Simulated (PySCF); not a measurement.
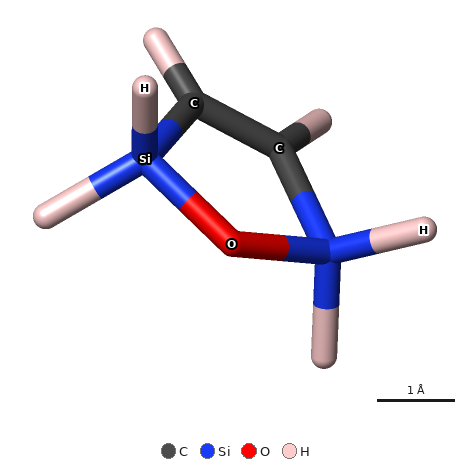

*The input geometry (stick view, seen at a tilt).*

Bond lengths as drawn: C–C 1.32 Å, C–H 1.09 to 1.12 Å, C–Si 1.88 Å, H–Si 1.44 to 1.49 Å and O–Si 1.60 to 1.67 Å.

## Run report: C2H6OSi2, geometry relaxation

System: C2H6OSi2, SMILES C1=C[SiH2]O[SiH2]1.
Method: PBE0-D3(BJ)/def2-SVP geometry optimisation, gas phase (PySCF 2.14.0).

The program's output:
```
step   0  E = -733.36458283  max force = 0.051418
step   1  E = -733.37312760  max force = 0.013090
step   2  E = -733.37414434  max force = 0.006129
step   3  E = -733.37429159  max force = 0.002306
step   4  E = -733.37430653  max force = 0.000462
step   5  E = -733.37430868  max force = 0.000165
optimisation converged
```

Trajectory as extended XYZ (Å, eV, eV/Å), 6 frames, from step=0 to step=5:
```
11
Properties=species:S:1:pos:R:3:forces:R:3 step=0 energy=-19955.86676
C    -0.8158    0.9579    0.2760   -2.6440   0.6050   0.5903
C     0.4195    1.2432   -0.0765    2.0284   0.1574  -0.5814
Si    1.4284   -0.3043   -0.4323    1.1682   1.1367   0.2780
O     0.2902   -1.3899   -0.1346   -1.6394  -2.1584   0.2465
Si   -1.2351   -0.8706    0.3027    1.2000   0.3081   0.4114
H    -1.5485    1.7735    0.5000    0.4370  -0.4444  -0.0599
H     0.8111    2.2583   -0.1429   -0.1042   0.3249   0.0240
H     1.8667   -0.4510   -1.8226    0.4138   0.1526  -0.4615
H     2.5126   -0.5450    0.5608    0.3374   0.2200  -0.1619
H    -2.1780   -1.3027   -0.7011   -0.8307  -0.2315  -0.4854
H    -1.5131   -1.3953    1.6547   -0.3665  -0.0703   0.1999
11
Properties=species:S:1:pos:R:3:forces:R:3 step=1 energy=-19956.09927
C    -1.3354    1.1058    0.1471    0.4254  -0.0815  -0.0535
C    -0.0631    1.3902   -0.2205   -0.2867  -0.1074   0.0850
Si    0.9756   -0.1401   -0.5602   -0.1907  -0.2238  -0.0496
O    -0.1984   -1.3358   -0.2497    0.6731   0.3949  -0.1065
Si   -1.6918   -0.7423    0.1989   -0.5470   0.1768  -0.0030
H    -2.0392    1.9062    0.3957   -0.0995   0.0564  -0.0104
H     0.2832    2.4293   -0.2890    0.0398  -0.0083  -0.0080
H     1.4989   -0.2141   -1.9621   -0.1797  -0.0618   0.0481
H     2.1826   -0.2420    0.3194   -0.1827  -0.1050   0.0961
H    -2.7731   -1.1397   -0.7625    0.1724  -0.0068   0.0016
H    -2.1420   -1.2069    1.5469    0.1755  -0.0334   0.0003
11
Properties=species:S:1:pos:R:3:forces:R:3 step=2 energy=-19956.12694
C    -1.3327    1.1151    0.1458    0.0590   0.0347   0.0186
C    -0.0642    1.3983   -0.2193   -0.0377   0.0213   0.0192
Si    0.9697   -0.1310   -0.5614   -0.1361  -0.2912   0.0083
O    -0.1936   -1.3162   -0.2490    0.3152   0.2060  -0.0604
Si   -1.6942   -0.7291    0.1973   -0.1894  -0.0222  -0.0040
H    -2.0426    1.9164    0.3887   -0.0080  -0.0110  -0.0199
H     0.2887    2.4354   -0.2870   -0.0007   0.0019  -0.0054
H     1.4665   -0.2327   -1.9651   -0.0477   0.0247  -0.0168
H     2.1488   -0.2748    0.3415   -0.0324   0.0015   0.0523
H    -2.7473   -1.1517   -0.7745    0.0264   0.0200  -0.0093
H    -2.1021   -1.2188    1.5472    0.0515   0.0142   0.0173
11
Properties=species:S:1:pos:R:3:forces:R:3 step=3 energy=-19956.13095
C    -1.3307    1.1176    0.1450   -0.0163   0.0113   0.0135
C    -0.0622    1.3981   -0.2185    0.0299   0.0222  -0.0003
Si    0.9675   -0.1361   -0.5615   -0.0430  -0.1186   0.0197
O    -0.1911   -1.3124   -0.2500    0.0620   0.0571  -0.0208
Si   -1.6962   -0.7265    0.1960   -0.0322  -0.0156   0.0066
H    -2.0423    1.9190    0.3824   -0.0016  -0.0051  -0.0093
H     0.2933    2.4342   -0.2874   -0.0069   0.0028  -0.0045
H     1.4529   -0.2318   -1.9689    0.0025   0.0212  -0.0097
H     2.1356   -0.2858    0.3547    0.0047   0.0137   0.0040
H    -2.7439   -1.1494   -0.7786   -0.0063   0.0051  -0.0043
H    -2.0860   -1.2161    1.5508    0.0072   0.0061   0.0048
11
Properties=species:S:1:pos:R:3:forces:R:3 step=4 energy=-19956.13135
C    -1.3291    1.1183    0.1441   -0.0095   0.0065   0.0054
C    -0.0596    1.3967   -0.2182    0.0141  -0.0005   0.0022
Si    0.9668   -0.1412   -0.5607   -0.0111  -0.0238   0.0100
O    -0.1931   -1.3129   -0.2509    0.0050   0.0090  -0.0085
Si   -1.6983   -0.7254    0.1964    0.0018   0.0023   0.0022
H    -2.0408    1.9205    0.3784   -0.0011  -0.0010  -0.0052
H     0.2968    2.4325   -0.2887   -0.0046   0.0003  -0.0033
H     1.4515   -0.2291   -1.9692    0.0062   0.0046  -0.0007
H     2.1338   -0.2893    0.3575    0.0047   0.0019  -0.0043
H    -2.7473   -1.1463   -0.7778   -0.0049  -0.0001   0.0015
H    -2.0837   -1.2131    1.5531   -0.0006   0.0008   0.0005
11
Properties=species:S:1:pos:R:3:forces:R:3 step=5 energy=-19956.13141
C    -1.3284    1.1198    0.1435    0.0022  -0.0065   0.0008
C    -0.0578    1.3952   -0.2180    0.0024   0.0026   0.0036
Si    0.9667   -0.1447   -0.5600   -0.0022   0.0079   0.0031
O    -0.1955   -1.3134   -0.2519   -0.0085  -0.0047  -0.0024
Si   -1.6998   -0.7236    0.1969    0.0028   0.0050  -0.0004
H    -2.0395    1.9230    0.3754    0.0012   0.0007  -0.0036
H     0.2994    2.4306   -0.2898    0.0006   0.0010  -0.0029
H     1.4525   -0.2292   -1.9685    0.0032  -0.0018   0.0017
H     2.1338   -0.2935    0.3579    0.0012  -0.0026  -0.0026
H    -2.7506   -1.1434   -0.7759   -0.0020  -0.0011   0.0025
H    -2.0838   -1.2102    1.5544   -0.0008  -0.0005   0.0002
```

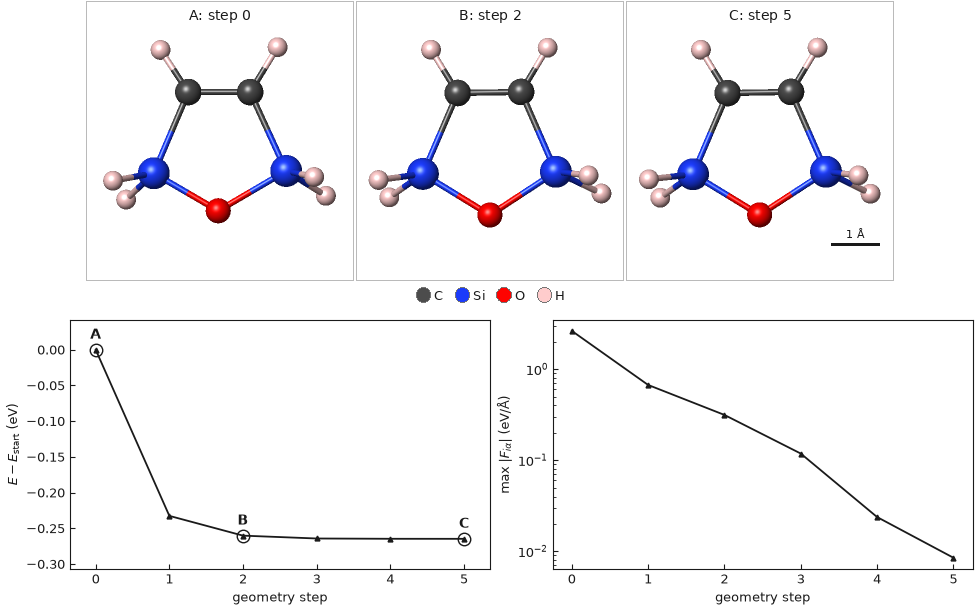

*Frames of the relaxation (ball-and-stick view, seen at a tilt) above the curves, on which the letters mark them (steps are counted from 0).*

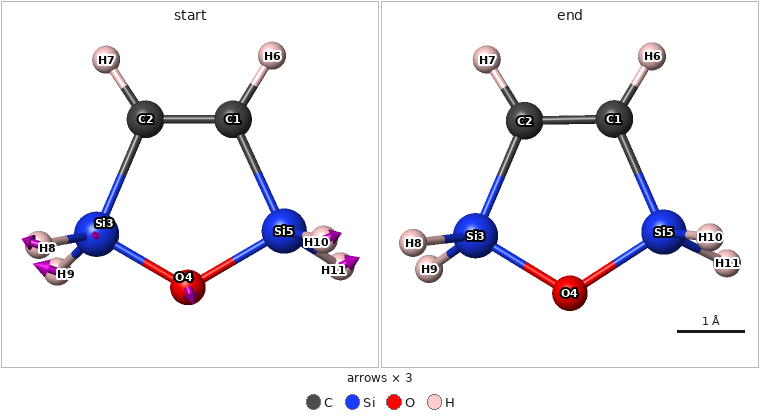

*Before (left) and after (right) the relaxation, at one scale (ball-and-stick view, seen at a tilt). The pink arrows give the displacements, magnified 3 times.*

The largest move after the best rigid fit is that of H9, 0.13 Å. Largest moves by element: H 0.13 Å, O 0.09 Å, Si 0.03 Å, C 0.03 Å. Among the contacts that change: Si3–O4 1.601 → 1.677 Å, Si5–H10 1.443 → 1.492 Å, C1–C2 1.316 → 1.349 Å, Si3–H8 1.465 → 1.492 Å. Among the angles that change: H10–Si5–H11 114.0° → 108.7°, H8–Si3–H9 113.5° → 108.7°, O4–Si3–H9 106.5° → 111.1°. After 5 geometry steps the energy has fallen by 0.265 eV. Largest force component: 2.6 eV/Å at the start, 0.0085 eV/Å at the end. (Atoms are counted from 1 in the order of the input.)

This output came from the following input.

The input:
```
{"job": {"xc": "PBE0", "basis": "def2-SVP", "d3": "d3bj", "grid": 1, "shake": 0.01, "kind": "geom"}, "charge": 0, "multiplicity": 1}
C     -0.815770     0.957930     0.275990
C      0.419540     1.243210    -0.076480
Si     1.428440    -0.304320    -0.432260
O      0.290150    -1.389930    -0.134600
Si    -1.235110    -0.870560     0.302700
H     -1.548510     1.773540     0.500040
H      0.811140     2.258260    -0.142920
H      1.866680    -0.450980    -1.822590
H      2.512570    -0.545040     0.560810
H     -2.177970    -1.302660    -0.701100
H     -1.513050    -1.395290     1.654740
```

The first line tells a small driver script what to run in PySCF; the rest is the geometry in Å.

Command:
```bash
OMP_NUM_THREADS=1 python <driver script> task.json out
```

Results in brief:

| quantity | value |
| --- | --- |
| outcome | converged |
| total energy | −733.374309 hartree |
| dipole moment | 1.65 D |
| point group | C2v |
| hardware | 1 CPU thread, shared host |
| wall time | 27 s |
| peak memory | 0.45 GiB |

Hardware used: one thread of Arm Neoverse V1. The machine was shared with other jobs.
